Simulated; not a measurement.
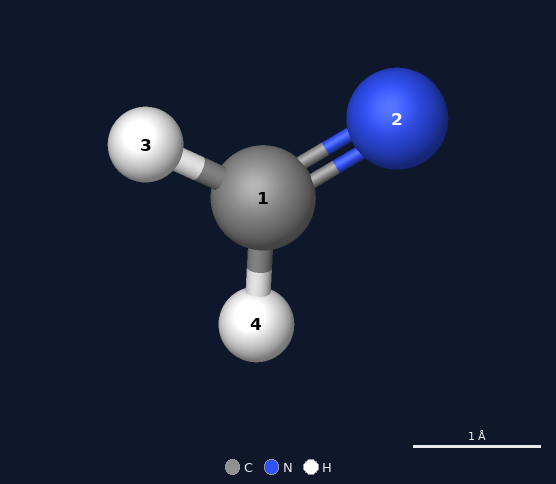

The atoms are numbered. The species is neutral and a spin doublet. Computed geometry: PBE0-D4/def2-TZVP optimisation. No frequency run is at hand to confirm it as a minimum.

Give these bond angles: N2–C1–H3, H3–C1–H4.

| angle | degrees |
| --- | --- |
| N2–C1–H3 | 121.4 |
| H3–C1–H4 | 117.1 |

Cost: the PBE0-D4/def2-TZVP relaxation behind this (4 atoms in its input) needed 4.7 s (wall time) on 2 threads of Arm Neoverse V2. The host was shared with other jobs. The program was a development build.
